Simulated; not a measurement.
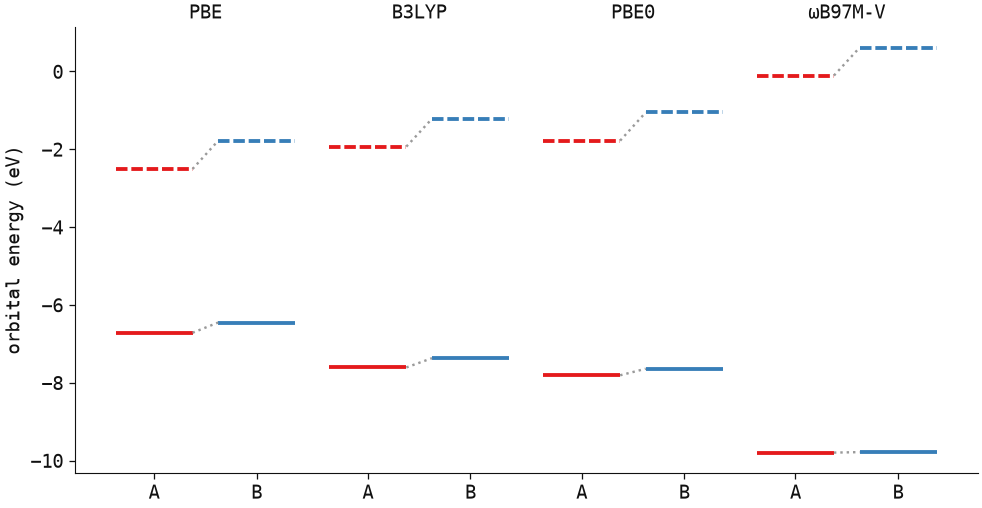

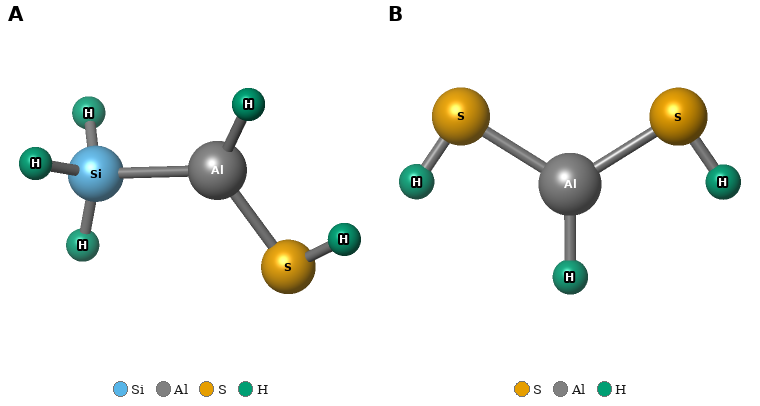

One change: A, AlSiH₅S (SMILES [SiH3][AlH][SH]), becomes B, AlH₃S₂ (SMILES [SH][AlH][SH]). SiH₃ on Al is replaced by SH. HOMO (solid) and LUMO (dashed) computed in def2-TZVPP at PBE0-D4/def2-TZVP geometries, both minima by their frequencies, gas phase. Empty levels above zero depend strongly on the basis.

Question: What does the change do to HOMO and LUMO?

Answer: PBE: the HOMO rises by 0.26 eV, the LUMO rises by 0.73 eV, and the separation goes from 4.21 to 4.67 eV. B3LYP: the HOMO rises by 0.24 eV, the LUMO rises by 0.72 eV, and the separation goes from 5.68 to 6.15 eV. PBE0: the HOMO rises by 0.17 eV, the LUMO rises by 0.73 eV, and the separation goes from 6.03 to 6.59 eV. ωB97M-V: the HOMO hardly moves, the LUMO rises by 0.72 eV, and the separation goes from 9.69 to 10.40 eV.

Question: Do the functionals agree on the effect?

Answer: They agree on the direction for both levels; the HOMO shift lies between 0.01 and 0.26 eV and the LUMO shift between 0.72 and 0.73 eV, while the separations themselves differ by up to 5.7 eV between functionals.
